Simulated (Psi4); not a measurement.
**CN (SMILES [C]#N): UPBE/cc-pVTZ**

What is the vertical doublet–quartet gap of CN at UPBE/cc-pVTZ? 

The calculation is run with Psi4 1.11.

### Step 1. Starting point

The species is CN (2 atoms), typed as a doublet with charge 0. SMILES: `[C]#N`. The shape is that of a PBE0-D4/def2-TZVP optimisation.

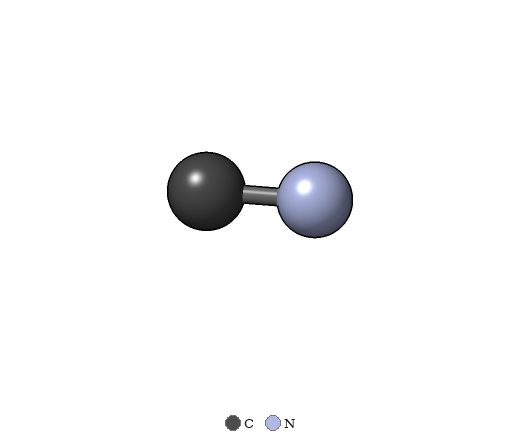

The structure, seen from a chosen angle (carbon dark grey, nitrogen light blue).

### Step 2. Energy and forces at UPBE/cc-pVTZ

cn.py reads:

```python
import psi4

psi4.set_memory(1600000000)
psi4.set_num_threads(1)
psi4.core.set_output_file('cn.out', False)

geom = psi4.geometry("""
0 2
C      0.495600    -0.160400     0.255200
N     -0.495600     0.160400    -0.255200
symmetry c1
no_reorient
no_com
""")

options = {'basis': 'cc-pVTZ', 'reference': 'uks', 'puream': True, 'e_convergence': 1e-09, 'd_convergence': 1e-08, 'scf_type': 'pk', 'dft_radial_points': 99, 'dft_spherical_points': 590, 'maxiter': 200}
psi4.set_options(options)

result, w = psi4.gradient("pbe", return_wfn=True)
psi4.oeprop(w, "DIPOLE", "LOWDIN_CHARGES", "MULLIKEN_CHARGES", title="PBE")
print('gradient / Eh bohr^-1')
print(result.np.round(6))
print(f'energy = {w.energy():.10f} Eh')
for k, v in sorted(psi4.core.scalar_variables().items()):
    print(f'{k:45s} {v:18.10f}')
```

Launch:

```sh
$ python cn.py
```

cn.out, shortened:

```text
[...]
  Running in c1 symmetry.
[...]
  Nuclear repulsion =   19.157741572308012
[...]
  Multiplicity = 2
[...]
  Nalpha       = 7
  Nbeta        = 6
[...]
    Number of basis functions: 60
[...]
   @UKS iter   1:   -92.44071813879950   -2.53839e-01   1.15170e-02 ADIIS/DIIS
[...]
   @UKS iter  13:   -92.63876958635286   -4.68958e-13   3.37412e-09 DIIS
[...]
   @S^2 Expected:                7.500000000E-01
[...]
  -Total Gradient:
     Atom            X                  Y                   Z
    ------   -----------------  -----------------  -----------------
       1       -0.026913138915     0.008710386364    -0.013858420200
       2        0.026912195680    -0.008710081088     0.013857934499
[...]
 Multipole Moments:
 ------------------------------------------------------------------------------------
     Multipole            Electronic (a.u.)      Nuclear  (a.u.)        Total (a.u.)
 ------------------------------------------------------------------------------------
 L = 1.  Multiply by 2.5417464519 to convert [e a0] to [Debye]
 Dipole X            :          1.3082464           -0.9365483            0.3716981
 Dipole Y            :         -0.4234115            0.3031121           -0.1202994
 Dipole Z            :          0.6736571           -0.4822581            0.1913990
 Magnitude           :                                                    0.4350460
[...]
  Mulliken Charges: (a.u.)
   Center  Symbol    Alpha    Beta     Spin     Total
       1     C     3.41413  2.59307  0.82106 -0.00720
       2     N     3.58587  3.40693  0.17894  0.00720
   Total alpha =  7.00000, Total beta =  6.00000, Total charge = -0.00000
  Lowdin Charges: (a.u.)
   Center  Symbol    Alpha    Beta     Spin     Total
       1     C     3.45196  2.68490  0.76705 -0.13686
       2     N     3.54804  3.31510  0.23295  0.13686
  Total alpha =  7.00000, Total beta =  6.00000, Total charge = -0.00000
```

Standard output:

```text
gradient / Eh bohr^-1
[[-0.026913  0.00871  -0.013858]
 [ 0.026912 -0.00871   0.013858]]
energy = -92.6387695864 Eh
CURRENT ENERGY                                    -92.6387695864
CURRENT REFERENCE ENERGY                          -92.6387695864
DD SOLVATION ENERGY                                 0.0000000000
DFT FUNCTIONAL TOTAL ENERGY                       -92.6387695864
DFT TOTAL ENERGY                                  -92.6387695864
DFT VV10 ENERGY                                     0.0000000000
DFT XC ENERGY                                     -12.0510528396
GRID ELECTRONS ALPHA                                7.0000000068
GRID ELECTRONS BETA                                 6.0000000071
GRID ELECTRONS TOTAL                               13.0000000139
NUCLEAR REPULSION ENERGY                           19.1577415723
ONE-ELECTRON ENERGY                              -162.5458352840
PCM POLARIZATION ENERGY                             0.0000000000
PE ENERGY                                           0.0000000000
SCF ITERATION ENERGY                              -92.6387695864
SCF ITERATIONS                                     13.0000000000
SCF TOTAL ENERGY                                  -92.6387695864
TWO-ELECTRON ENERGY                                62.8003769650
XC GRID RADIAL POINTS                              99.0000000000
XC GRID SPHERICAL POINTS                          590.0000000000
XC GRID TOTAL POINTS                           111444.0000000000
```

Run time: 11 s. Hardware: 1 thread of Intel Xeon Platinum 8375C at 2.90GHz (Ice Lake), shared host; peak memory 0.44 GiB.

### Step 3. The quartet at the same level

job.inp reads:

```
memory 1600 mb

molecule m {
  0 4
  C
  N 1 1.160129
  symmetry c1
  no_reorient
  no_com
}

set reference uks
set puream true
set e_convergence 1e-09
set d_convergence 1e-08
set scf_type pk
set dft_radial_points 99
set dft_spherical_points 590
set maxiter 200

gradient("pbe/cc-pVTZ")
```

Launch:

```sh
$ psi4 -n 1 job.inp job.out
```

job.out, shortened:

```text
[...]
  Running in c1 symmetry.
[...]
  Nuclear repulsion =   19.157734052109724
[...]
  Multiplicity = 4
[...]
  Nalpha       = 8
  Nbeta        = 5
[...]
    Number of basis functions: 60
[...]
   @UKS iter   2:   -91.85707303780404    4.27133e-01   1.62099e-02 ADIIS/DIIS
[...]
   @UKS iter  12:   -92.39543584510287   -5.59908e-12   7.02514e-09 DIIS
[...]
   @S^2 Observed:                3.755961598E+00
[...]
  @UKS Final Energy:   -92.39543584510287
[...]
  -Total Gradient:
     Atom            X                  Y                   Z
    ------   -----------------  -----------------  -----------------
       1        0.000000000000    -0.000000000000     0.328964149952
       2        0.000000000000     0.000000000000    -0.328963777444
[...]
```

Run time: 11 s. Hardware: 1 thread of Intel Xeon Platinum 8375C at 2.90GHz (Ice Lake), shared host; peak memory 0.43 GiB.

### Step 4. Results

Level: UPBE/cc-pVTZ.

| quantity | value |
| --- | --- |
| doublet: total energy | -92.63877 Eh |
| doublet: dipole moment | 1.11 D |
| doublet: HOMO energy (highest over α and β) | -9.38 eV |
| doublet: LUMO energy (lowest over α and β) | -7.57 eV |
| doublet: ⟨S²⟩ | 0.756 |
| doublet: largest force on an atom | 1.620 eV/Å |
| quartet: total energy | -92.39544 Eh |
| quartet: dipole moment | 0.85 D |
| quartet: HOMO energy (highest over α and β) | -2.86 eV |
| quartet: ⟨S²⟩ | 3.756 |
| quartet: largest force on an atom | 16.916 eV/Å |
| vertical energy of the quartet above the doublet | 6.621 eV |

At this shape the quartet lies 6.62 eV (639 kJ/mol) above the doublet. The largest force (doublet) is 1.62 eV/Å: the shape isn't a stationary point for this species at this level.
